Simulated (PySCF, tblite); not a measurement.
# C₁₈H₄₀Ge₁₈: electronic excitations, NMR shifts

What do calculations give for the electronic excitations, NMR shifts of C₁₈H₄₀Ge₁₈?

Computed with tblite 0.8.0 and PySCF 2.14.0 and routines of our own; the level stands in each step. Atoms count from 0.

### Step 1. The system as given

76 atoms, charge 0, multiplicity 1; geometry from: force field, distance geometry or constructed start.

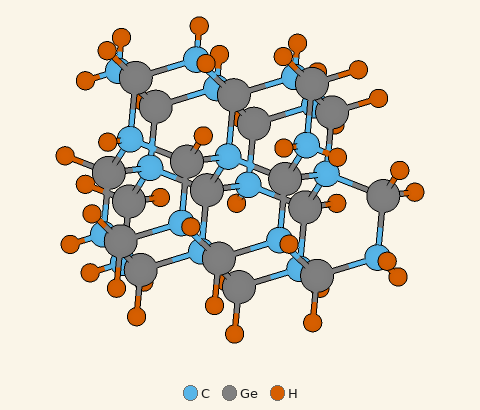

The starting geometry (carbon blue, germanium grey, hydrogen orange).

### Step 2. Relaxing the molecule with GFN2-xTB

What the job is given:

```
{"job": {"kind": "relax", "xc": "GFN2-xTB", "basis": "xTB"}, "charge": 0, "multiplicity": 1}
C     -0.762400     0.787900    -3.065900
C     -2.400400    -0.148700    -0.409600
Ge    -2.392000    -0.153600    -2.397900
C     -2.397900    -2.028900    -3.070500
C     -0.768300    -2.975500    -0.399300
Ge    -0.770600    -2.974800    -2.401500
C     -0.767200     0.791400     2.255500
Ge    -0.763900     0.792400     0.264200
Ge    -2.394500    -0.153400     2.923800
C     -2.400000    -2.034100     2.260400
Ge    -2.399300    -2.034500     0.260600
Ge    -0.769800    -2.976300     2.924200
C     -0.770700    -4.855700     2.263800
Ge    -0.765100    -4.857000     0.260000
C     -0.769500     2.676800    -0.402500
Ge    -0.769200     2.672300    -2.392600
C     -2.396800     3.614600     2.259700
Ge    -2.398300     3.609300     0.261700
Ge    -0.767900     2.673500     2.926700
C      2.495200     0.790600    -3.061600
C      0.860300    -0.147500    -0.401200
Ge     0.861700    -0.149800    -2.399100
C      0.866000    -2.028700    -3.057700
C      2.488200    -2.978600    -0.404200
Ge     2.492900    -2.971700    -2.398000
C      2.486300     0.788800     2.261300
Ge     2.493100     0.792000     0.262000
Ge     0.862000    -0.150700     2.925400
C      0.863200    -2.032900     2.256800
Ge     0.863700    -2.032900     0.266100
C      0.866200     3.613300    -3.065400
C      2.490500     2.673000    -0.402500
Ge     2.491400     2.671800    -2.400800
C      0.864700     3.611400     2.262500
Ge     0.863800     3.614500     0.259400
Ge     2.492900     2.673900     2.921300
H     -0.768100     0.789800    -4.158400
H     -3.286300     0.365000    -0.042000
H     -3.645300     0.566000    -2.909000
H     -2.402000    -2.029900    -4.153100
H     -3.287300    -2.549500    -2.697200
H     -0.761400    -4.422400    -2.905200
H     -3.641500     0.570900     2.410600
H     -2.394600    -0.151800     4.452400
H     -3.290900    -2.545500     2.624600
H     -3.648300    -2.753000    -0.250700
H     -0.764900    -2.974200     4.453600
H     -1.657600    -5.367600     2.624500
H      0.124300    -5.369800     2.622400
H     -2.014700    -5.576900    -0.245300
H      0.481000    -5.584900    -0.244200
H     -2.010000     3.394300    -2.909200
H     -2.397600     4.640000     2.622300
H     -3.290600     3.097300     2.619200
H     -2.396500     5.054300    -0.245800
H     -3.646900     2.894500    -0.246700
H     -0.760700     2.666000     4.452300
H      2.495100     0.797300    -4.155000
H      3.382500     0.275200    -2.697000
H      0.861700    -2.031300    -4.155300
H      3.378600    -2.459600    -0.037900
H      2.496300    -4.002300    -0.041300
H      3.743400    -2.252400    -2.908100
H      2.492200    -4.413300    -2.907800
H      3.388100     0.279200     2.624200
H      3.736800     0.070300    -0.246000
H      0.865000    -0.148200     4.453000
H      1.755000    -2.548900     2.628100
H      0.858600     4.635100    -2.706000
H      0.859900     3.609300    -4.148400
H      3.381400     3.181600    -0.036100
H      3.739900     3.389300    -2.906300
H      0.864500     4.639100     2.626400
H      0.863000     5.060100    -0.245800
H      3.746400     3.393300     2.410500
H      2.499700     2.670100     4.453600
```

Command:

```
OMP_NUM_THREADS=8 python large_run.py task.json out
```

This one command runs all jobs of the session in turn.

The program printed:

```text
step      E/eV     max force
  0   -2543.78796    0.587
  1   -2543.86160    0.355
  2   -2543.94848    0.282
  3   -2543.97817    0.248
  4   -2544.02262    0.230
  5   -2544.04334    0.178
  6   -2544.05885    0.151
  7   -2544.06861    0.122
  8   -2544.07735    0.123
  9   -2544.08286    0.095
 10   -2544.08710    0.086
 11   -2544.09160    0.103
 12   -2544.09719    0.120
 13   -2544.10280    0.125
 14   -2544.10696    0.097
 15   -2544.10948    0.061
 16   -2544.11134    0.057
 17   -2544.11311    0.065
 18   -2544.11475    0.066
 19   -2544.11613    0.050
 20   -2544.11737    0.045
 21   -2544.11871    0.054
 22   -2544.12024    0.074
 23   -2544.12168    0.068
 24   -2544.12268    0.044
 25   -2544.12332    0.027
 26   -2544.12387    0.033
 27   -2544.12451    0.042
 28   -2544.12521    0.046
 29   -2544.12585    0.039
 30   -2544.12642    0.037
 31   -2544.12698    0.042
 32   -2544.12758    0.043
 33   -2544.12815    0.038
 34   -2544.12861    0.027
 35   -2544.12898    0.029
 36   -2544.12936    0.034
 37   -2544.12977    0.040
 38   -2544.13017    0.032
 39   -2544.13047    0.024
 40   -2544.13073    0.022
 41   -2544.13098    0.021
 42   -2544.13124    0.024
 43   -2544.13146    0.019
```

Relaxation path:

```csv
step,energy from step 0 (eV),largest force (eV/Å)
0,0.0000,0.5874
1,-0.0736,0.3550
2,-0.1605,0.2822
3,-0.1902,0.2477
4,-0.2347,0.2296
5,-0.2554,0.1785
6,-0.2709,0.1507
7,-0.2806,0.1224
8,-0.2894,0.1228
10,-0.2991,0.0860
13,-0.3148,0.1248
16,-0.3234,0.0577
19,-0.3282,0.0501
22,-0.3323,0.0747
24,-0.3347,0.0444
27,-0.3365,0.0420
30,-0.3385,0.0366
33,-0.3402,0.0379
36,-0.3414,0.0336
39,-0.3425,0.0244
40,-0.3428,0.0213
41,-0.3430,0.0209
42,-0.3433,0.0244
43,-0.3435,0.0195
```

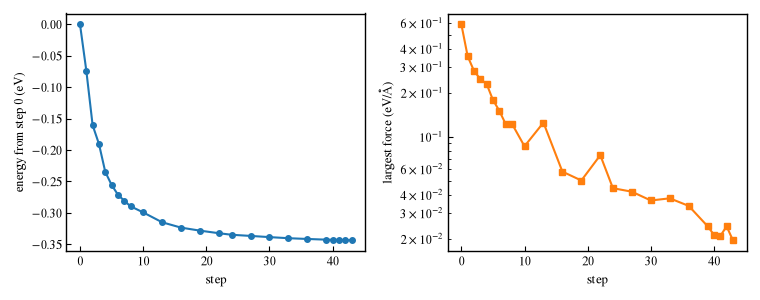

Energy and force, step by step.

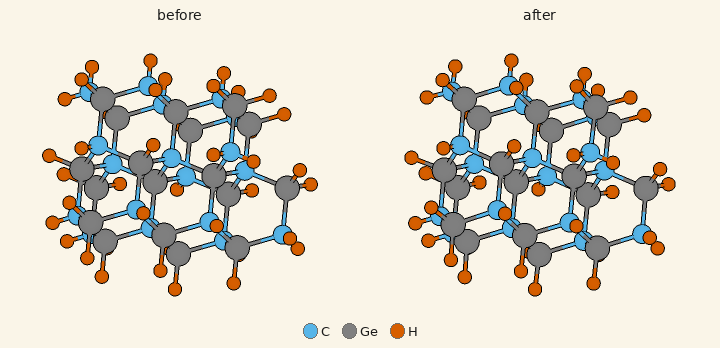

The geometry before (left) and after (right).

Close pairs (by a distance rule), those that changed most:

```csv
bond,before (Å),after (Å),change (Å)
C6–Ge8,1.997,1.959,-0.038
C25–Ge35,1.997,1.960,-0.037
Ge11–C28,2.001,1.965,-0.035
C22–Ge24,1.993,1.961,-0.032
C4–Ge13,1.994,1.962,-0.032
Ge8–C9,1.994,1.962,-0.032
C6–Ge18,1.998,1.968,-0.030
Ge5–C22,2.001,1.971,-0.030
```

The end geometry stands in the next job.

### Step 3. Electronic excitations: TDDFT PBE/def2-SVP

What the job is given:

```
{"job": {"kind": "uv", "basis": "def2-SVP", "grid": 1, "kgrid": 0, "vcut": 1.5, "nstates": 8, "ntriplets": 3, "tda": false, "delta": ["ip_vertical", "ea_vertical"], "pop": true, "xc": "PBE"}, "charge": 0, "multiplicity": 1}
C     -0.765304     0.774044    -3.051956
C     -2.373640    -0.164313    -0.429566
Ge    -2.375742    -0.160433    -2.408098
C     -2.346665    -2.006862    -3.104134
C     -0.753661    -2.921404    -0.415816
Ge    -0.754174    -2.933898    -2.394973
C     -0.768602     0.784680     2.249082
Ge    -0.771899     0.786331     0.255034
Ge    -2.329277    -0.160002     2.962270
C     -2.336906    -1.999762     2.279202
Ge    -2.343464    -2.000338     0.291090
Ge    -0.742991    -2.950082     2.935057
C     -0.739210    -4.796663     2.234961
Ge    -0.779676    -4.762598     0.260856
C     -0.754506     2.646526    -0.422255
Ge    -0.757502     2.635798    -2.400179
C     -2.356974     3.590241     2.232433
Ge    -2.337321     3.590109     0.255373
Ge    -0.775529     2.632854     2.924584
C      2.455692     0.812542    -3.100064
C      0.855061    -0.140247    -0.415733
Ge     0.867610    -0.150379    -2.405653
C      0.874148    -2.030665    -3.040533
C      2.474041    -2.929771    -0.392444
Ge     2.453903    -2.971600    -2.360096
C      2.447136     0.789320     2.263950
Ge     2.448025     0.801438     0.277450
Ge     0.833946    -0.137877     2.921969
C      0.840261    -1.995809     2.267551
Ge     0.858572    -2.000920     0.274093
C      0.839049     3.557020    -3.105343
C      2.449160     2.642757    -0.436561
Ge     2.454527     2.659102    -2.418848
C      0.855032     3.537330     2.275458
Ge     0.849890     3.549446     0.286268
Ge     2.434014     2.613199     2.981428
H     -0.758107     0.775142    -4.142234
H     -3.266443     0.340046    -0.062660
H     -3.617843     0.583125    -2.897791
H     -2.303061    -1.988775    -4.191219
H     -3.249687    -2.536627    -2.809946
H     -0.741304    -4.390792    -2.869600
H     -3.618323     0.541215     2.566191
H     -2.268674    -0.141987     4.474146
H     -3.234585    -2.505494     2.632374
H     -3.597087    -2.746581    -0.179195
H     -0.725059    -2.936832     4.461386
H     -1.608704    -5.331376     2.611389
H      0.146411    -5.321957     2.585856
H     -2.027128    -5.438597    -0.262779
H      0.387519    -5.528555    -0.324485
H     -2.034423     3.326813    -2.887298
H     -2.338438     4.614856     2.598066
H     -3.265763     3.121598     2.603650
H     -2.310215     5.002489    -0.284208
H     -3.586358     2.942565    -0.305342
H     -0.777294     2.583045     4.450603
H      2.409539     0.820854    -4.187636
H      3.366696     0.296554    -2.803719
H      0.881559    -2.030686    -4.129676
H      3.361529    -2.415799    -0.029981
H      2.487464    -3.944123     0.001395
H      3.715033    -2.347796    -2.914654
H      2.427795    -4.399638    -2.852583
H      3.331909     0.260577     2.614742
H      3.707367     0.074362    -0.210379
H      0.792397    -0.117260     4.449005
H      1.743226    -2.492199     2.621842
H      0.826974     4.601798    -2.802460
H      0.830465     3.518929    -4.193088
H      3.336117     3.152767    -0.063162
H      3.704485     3.393829    -2.903337
H      0.849294     4.568130     2.627469
H      0.822709     5.007686    -0.183211
H      3.708948     3.344339     2.598958
H      2.390583     2.573603     4.492870
```

Level: TDDFT PBE/def2-SVP, vertical, gas phase, core orbitals frozen in the response, virtual orbitals cut by energy.

The program printed:

```text
start: PBE on a coarse grid of 287559 points
cycle   1  E = -38083.3342398624  dE = -5.386e+00  |g| = 2.746e+00  |ddm| = 1.113e+01
cycle   2  E = -38080.9270817202  dE =  2.407e+00  |g| = 4.278e+00  |ddm| = 7.184e+00
cycle   3  E = -38084.2430527192  dE = -3.316e+00  |g| = 9.459e-01  |ddm| = 5.724e+00
cycle   4  E = -38084.4857459491  dE = -2.427e-01  |g| = 2.104e-01  |ddm| = 1.683e+00
cycle   5  E = -38084.4933743876  dE = -7.628e-03  |g| = 1.294e-01  |ddm| = 4.772e-01
cycle   6  E = -38084.4977929647  dE = -4.419e-03  |g| = 2.856e-02  |ddm| = 1.989e-01
cycle   7  E = -38084.4979784572  dE = -1.855e-04  |g| = 9.435e-03  |ddm| = 4.670e-02
final grid: 287559 points
cycle   8  E = -38084.4978957820  dE =  8.268e-05  |g| = 2.020e-02  |ddm| = 3.849e-02
cycle   9  E = -38084.4973654282  dE =  5.304e-04  |g| = 4.772e-02  |ddm| = 9.055e-02
cycle  10  E = -38084.4980014559  dE = -6.360e-04  |g| = 4.706e-03  |ddm| = 6.744e-02
cycle  11  E = -38084.4980047509  dE = -3.295e-06  |g| = 1.085e-03  |ddm| = 7.632e-03
cycle  12  E = -38084.4980065084  dE = -1.758e-06  |g| = 1.697e-04  |ddm| = 1.659e-03
cycle  13  E = -38084.4980005488  dE =  5.960e-06  |g| = 7.922e-05  |ddm| = 3.533e-04
converged SCF energy = -38084.4980005488
Vertical ionisation energy (delta-SCF) = 6.8863 eV   <S^2> = 0.751

Static polarisability (au): isotropic 611.493, principal 550.961 619.113 664.406

Singlet excitations
state   eV       nm        f      main configurations
  1   4.9858    248.7   0.00073   H->L 0.99
  2   5.0309    246.4   0.00054   H->L+1 0.98
  3   5.0834    243.9   0.00031   H->L+2 0.99
  4   5.1167    242.3   0.00062   H->L+3 0.99
  5   5.1760    239.5   0.00122   H-1->L 0.95
  6   5.2122    237.9   0.00008   H->L+4 0.92
  7   5.2172    237.6   0.00098   H-1->L+1 0.90
  8   5.2409    236.6   0.00155   H->L+5 0.97

Triplet excitations (Tamm-Dancoff, eV): 4.9264 4.9604 5.0380
```

It took 2.6 min on 8 threads of Arm Neoverse V1, shared host; peak memory 6.6 GiB.

The orbitals next to the gap, with their largest atomic shares:

```csv
orbital,eV,atoms
HOMO−4,-6.04,"C22 6 %, C12 6 %, C33 5 %"
HOMO−3,-5.99,"C31 7 %, C4 7 %, C3 6 %"
HOMO−2,-5.86,"C6 8 %, C28 8 %, C20 6 %"
HOMO−1,-5.63,"C20 9 %, C0 6 %, C23 5 %"
HOMO,-5.45,"C20 7 %, C14 7 %, C1 6 %"
LUMO,-0.49,"Ge7 11 %, Ge26 10 %, Ge34 8 %"
LUMO+1,-0.44,"Ge34 9 %, Ge7 9 %, Ge29 7 %"
LUMO+2,-0.38,"Ge35 7 %, Ge2 6 %, Ge5 6 %"
LUMO+3,-0.35,"Ge27 8 %, Ge11 7 %, Ge13 6 %"
```

Ground-state properties from the same run:

```csv
property,computed
dipole moment (D),0.59
polarisability (Å³),90.61
HOMO–LUMO gap (eV),4.96
−ε(HOMO) (eV),5.45
```

(Part 1 of 2 ends here.)
